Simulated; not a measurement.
```sh
dft run in.yaml --threads 2 --pin off --events-out ev --progress --plain --max-ram 4352MiB
```

```yaml
crystal:
  periodic: [false, false, false]
  atoms:
    - {symbol: N, position_ang: [0.145176, 0.474786, -0.552331]}
    - {symbol: Si, position_ang: [-0.192569, -0.536241, 0.839808]}
    - {symbol: C, position_ang: [1.197048, -0.527924, -0.286004]}
    - {symbol: Si, position_ang: [2.641708, -1.280144, -0.956112]}
    - {symbol: H, position_ang: [2.684789, -0.442447, -2.272263]}
    - {symbol: H, position_ang: [-0.339075, 0.340266, -1.435582]}
    - {symbol: H, position_ang: [-0.331434, 0.187825, 2.140314]}
    - {symbol: H, position_ang: [-1.308949, -1.526244, 0.748913]}
basis:
  gaussian: {orbitals: "def2-TZVPPD.json"}
total_charge: -1
correlation: {method: ccsd_t}
```

Work out the structure from the coordinates.

The species is CH4NSi2(-). This geometry has C1 symmetry. Coordination, clear cases only: 1 N trigonal pyramidal; 1 Si bent.

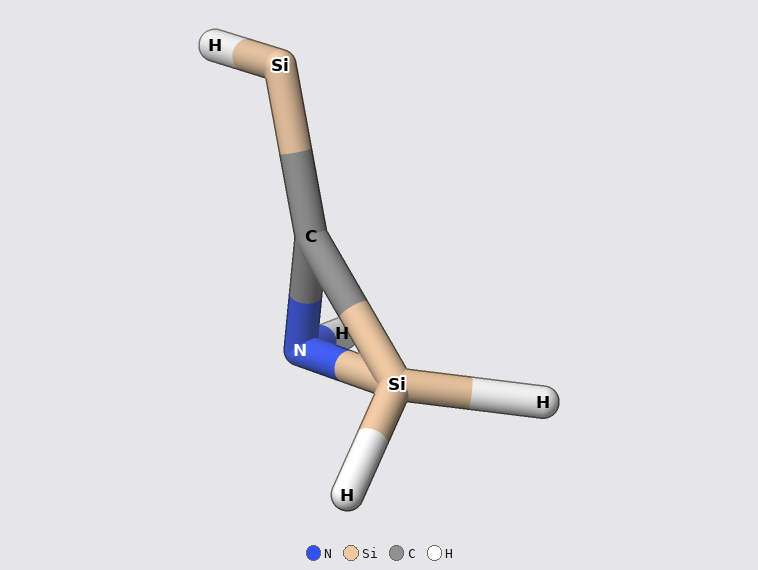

The CCSD(T)/def2-TZVPPD run behind this (8 atoms in its input) took 9.7 min of wall time on 2 threads of Arm Neoverse V2. The host was shared with other jobs. The program was a development build.
